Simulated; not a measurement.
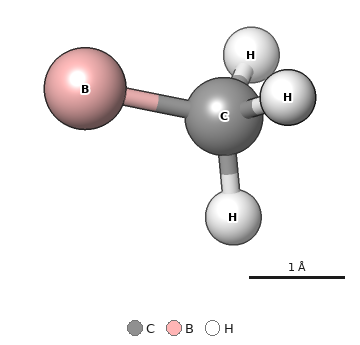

Fig. 1: The input geometry (ball-and-stick view, seen at a tilt). Bond lengths as drawn: B–C 1.54 Å and C–H 1.11 Å.

CH$_{3}$B: single-point calculation

- system: CH$_{3}$B
- method: B3LYP/def2-TZVPP, RKS

The geometry was optimised with wB97X-V/def2-SVP.

### What the program printed
```
Functional definition: B3LYP
  name "B3LYP"
  parameter a0 = 0.2
  parameter ax = 0.72
  parameter ac = 0.81
  exchange = (1 - a0 - ax)*slater_x + ax*b88_x + a0*exact_x
  correlation = (1 - ac)*vwn_rpa_c + ac*lyp_c
526 factors; their error is unknown
mean field evaluation 1: about -1753.7656 eV, gradient 5.2e1 eV
mean field evaluation 2: about -1751.3569 eV, gradient 5.6e1 eV
mean field evaluation 4: about -1759.7246 eV, gradient 1.2e0 eV
mean field evaluation 8: about -1759.7208 eV, gradient 3.4e-1 eV
mean field -1759.72095125 eV, -64.6685521767 hartree, gradient 1.6e-5 eV, S^2 0.000000; 0 other end points of the search recorded, 0 dependent functions left out
reference -1759.72115911 eV, -64.6685598154 hartree; 7, 7 occupied and 97, 97 virtual orbitals, 526 factors
Total energy: -1759.72115911 eV, -64.6685598154 hartree
```

This output came from the following input.

### Input
```yaml
crystal:
  periodic: [false, false, false]
  atoms:
    - {symbol: C, position_ang: [-0.314019, 0.333747, -0.292308]}
    - {symbol: B, position_ang: [0.215188, -1.050979, 0.138960]}
    - {symbol: H, position_ang: [-1.100937, 0.669036, 0.409330]}
    - {symbol: H, position_ang: [0.513034, 1.068531, -0.288314]}
    - {symbol: H, position_ang: [-0.739167, 0.271265, -1.311768]}
basis:
  gaussian: {orbitals: def2-TZVPP}
magnetization: {spin_polarized: false, initial_magnetization: 0}
hamiltonian: {xc: {name: B3LYP}}
```

Launch command:
```bash
dft run run.yaml --threads 1 --pin off --max-ram 3480MiB --events-out events.jsonl --progress --plain --runs-dir runs
```

### Results in brief

| quantity | value |
| --- | --- |
| outcome | converged |
| total energy | −64.668560 hartree |
| basis functions | 104 |
| SCF solution under orbital rotations | stable |
| hardware | 1 thread of Arm Neoverse V1, 24 GiB of memory available, shared host |
| wall time | 1.4 s |
| peak memory | 0.11 GiB |
